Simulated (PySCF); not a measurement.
# C5H4OS2 (SMILES Oc1csccc1=S): what the fields show

```xyz
12

O     2.3251    0.1939   -0.4501
C     1.0332   -0.1099   -0.2810
C     0.5868   -1.3301   -0.6734
S    -1.0361   -1.8805   -0.5297
C    -1.8134   -0.5319    0.1934
C    -1.1987    0.6231    0.5219
C     0.1801    0.8922    0.3177
S     0.8631    2.3517    0.7531
H     2.4435    1.1103   -0.1061
H     1.2627   -2.0434   -1.1146
H    -2.8653   -0.6906    0.3678
H    -1.7799    1.4145    0.9749
```

Geometry: GFN2-xTB.

The calculation used PBE0/pcSseg-1, SCF density, gas phase, non-relativistic (PySCF).

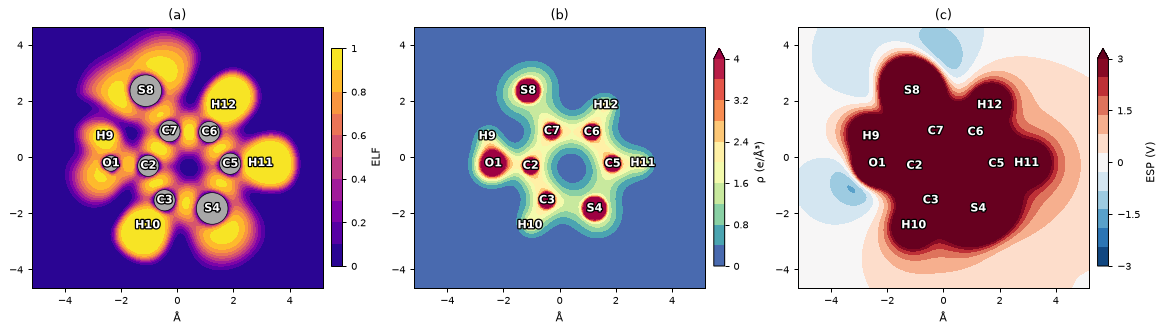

Figure 1. (a) ELF; (b) total electron density; (c) molecular electrostatic potential on the molecular plane. Grey discs cover the atomic cores in the ELF map.

What do the fields say about this system?

The section cuts through O, C, S and H sites.
C–O (1.34 Å): the density is about 2.4 e/Å³ at the midpoint; the ELF peaks at about 0.90 between the atoms: a shared but strongly polarised pair.
C–C (1.35 Å): the density is about 2.2 e/Å³ at the midpoint; the ELF peaks at about 0.95 between the atoms, as expected for localised, covalent bonding.
C–S (1.67 Å): the density is about 1.5 e/Å³ at the midpoint; the ELF peaks at about 0.90 between the atoms: localised, covalent bonding.
O–H (0.99 Å): ρ at the midpoint is about 3.7 e/Å³; the ELF climbs to about 1 towards the hydrogen, as it does in any bond to H (an ordinary covalent bond to hydrogen).
C–C (1.42 Å): the density is about 2 e/Å³ at the midpoint; the ELF peaks at about 0.95 between the atoms: a covalent bond.
The ELF also peaks beside S4, O1 and S8, away from the bonds: lone-pair regions.
In this plane, outside the dense part of the molecule, the potential is most negative (−1.4 V) near O1.

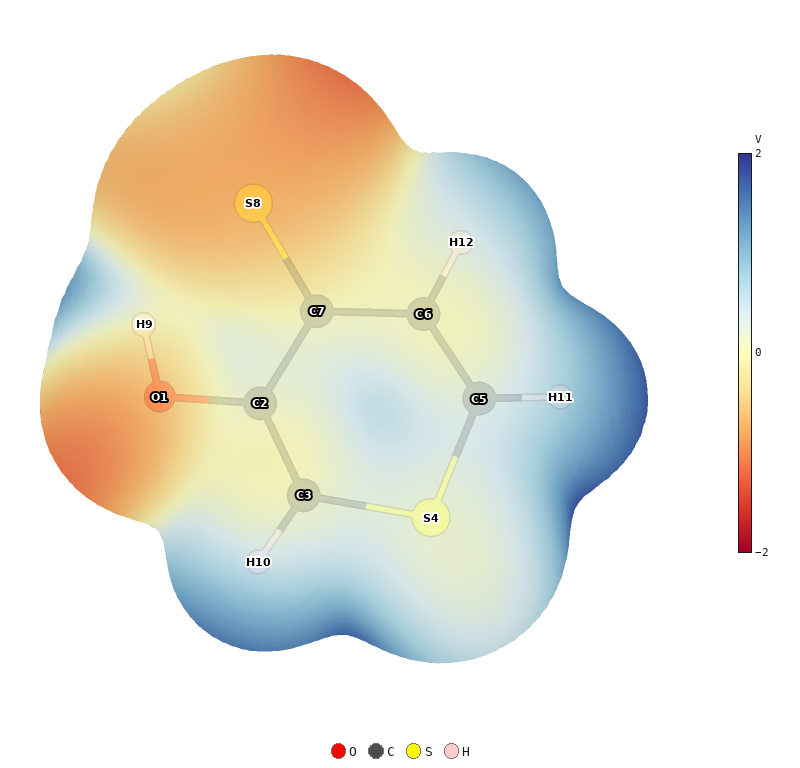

Figure 2. The electrostatic potential painted on the density surface at 0.002 e/bohr³, seen across its widest extent; red is negative and blue positive.

Where is the surface potential most negative and most positive?

The most negative region (about −1.1 V, or −25 kcal/mol for a unit charge) lies over O1 and S8, the most positive (about +1.8 V, or +42 kcal/mol for a unit charge) over S4, C5 and H11.

What dipole moment does the calculation give?

Its dipole moment is 3.91 D.

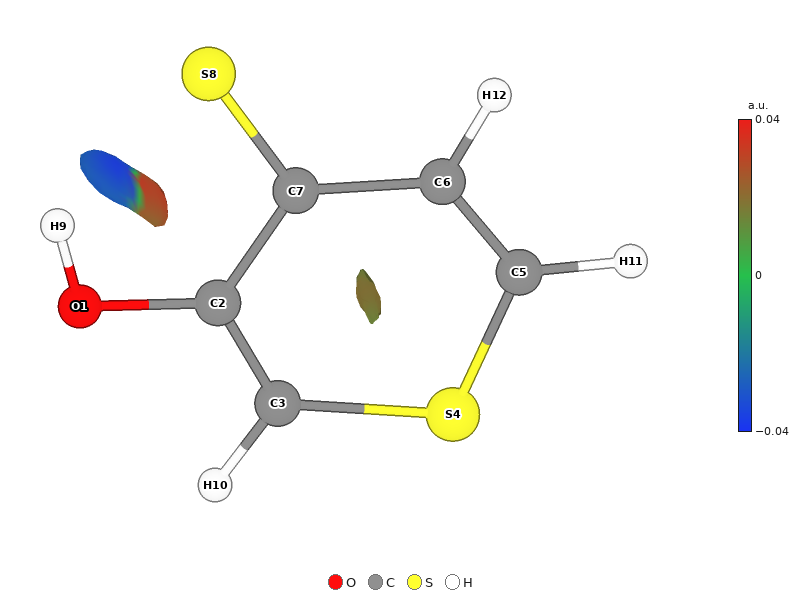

Figure 3. Non-covalent interaction (NCI) plot: the surface where the reduced density gradient is 0.4, for densities under 0.05 a.u., coloured by sign(λ₂)ρ; seen at a tilt.

Which non-covalent interactions does the plot reveal?

H9···S8 (2.2 Å): a hydrogen bond (blue, attractive); inside the ring or cage of C2, C3, S4, C5, C6 and C7: steric crowding (red).

The PBE0/pcSseg-1 NMR shielding run behind this (12 atoms in its input) took 53 s of wall time on one thread (processor not recorded).
